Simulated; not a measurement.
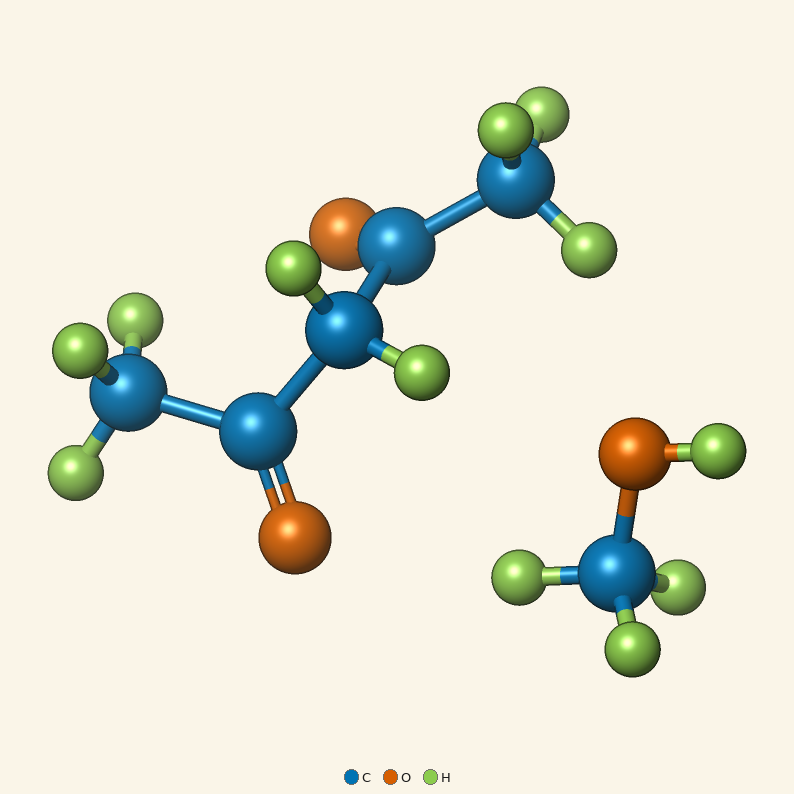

Computed geometry: PBE0-D4/def2-TZVP optimisation. No frequency run is at hand to confirm it as a minimum. Properties computed with RKS BLYP-D4/def2-TZVPPD.

What does the calculation give?

The species is C₆H₁₂O₃ (`CC(=O)CC(C)=O.CO`).
- dispersion correction: −88.7 kJ/mol

Time and hardware: the BLYP-D4/def2-TZVPPD run behind this (21 atoms in its input) took 9 s of wall time on one NVIDIA H100 GPU, with 4 threads (processor not recorded). The GPU was shared with other jobs. The program was a development build.
